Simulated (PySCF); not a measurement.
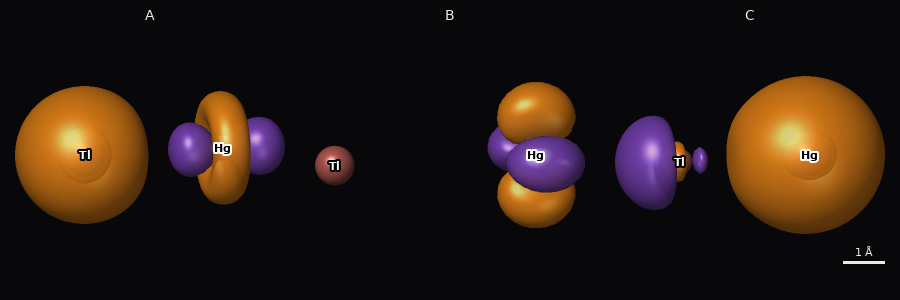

*TlHg (charge +1). Three frontier orbitals, each drawn at the value that holds 80 % of its norm (orange and purple are the two phases), in no order; of a degenerate pair one member is drawn.*

Core potentials replace the inner electrons of Tl and Hg.

Method: PySCF 2.14.0, PBE0/def2-SVP, non-relativistic Hamiltonian with scalar-relativistic core potentials where named, at a bond length of 3.289 Å.

Name the orbitals and rank them from lowest to highest energy.

Orbital B: δ, occupied, −16.51 eV; almost wholly on Hg.
Orbital A: σ, occupied, −16.17 eV; shared between the atoms (Tl 55 %, Hg 45 %).
Orbital C: σ, occupied, −12.19 eV; mainly on Hg (90 %).
